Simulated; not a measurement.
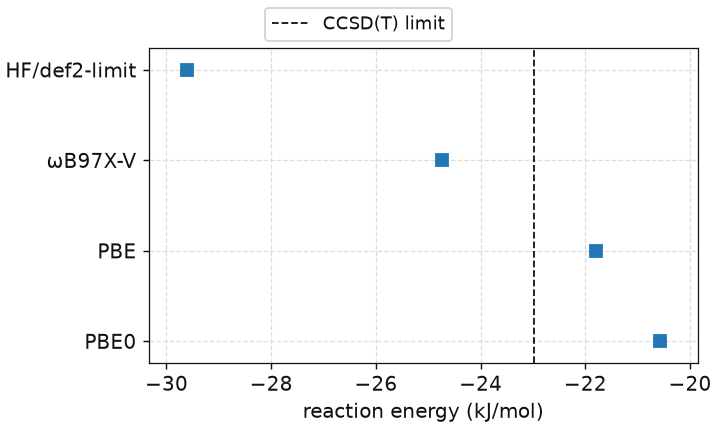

Electronic reaction energy of C₂H₇FSn (C[CH2][SnH2][F]) + CH₅N (CN) → CH₆FNSn (C[NH][SnH2][F]) + C₂H₆ (CC) (SMILES in brackets) at several levels (functionals in def2-TZVPP unless a basis is named), isolated molecules at PBE0-D4 triple-zeta geometries, minima by their frequencies, no zero-point or thermal terms. The line is frozen-core CCSD(T) at the basis limit (MP2 extrapolated from triple and quadruple zeta, plus CCSD(T) less MP2 in a smaller set). No dispersion term is added to PBE and PBE0. Core potentials past Kr.

### What do zero-point energy and temperature add?

Zero-point change −1.2 kJ/mol; at 298.15 K and 1 bar the CCSD(T) limit plus thermal terms gives an enthalpy of reaction of −24.2 and a free energy of −19.2 kJ/mol (harmonic PBE0-D4 modes, ideal gas).

### What range do the values span, the line included?

From −29.6 kJ/mol (HF/def2-limit) to −20.6 kJ/mol (PBE0).

Caveats: outer-core shells are correlated without core-valence functions, which makes the correlated values less sure; spin-orbit coupling is left out, and with Sn it can shift these values; one conformer of each flexible molecule.
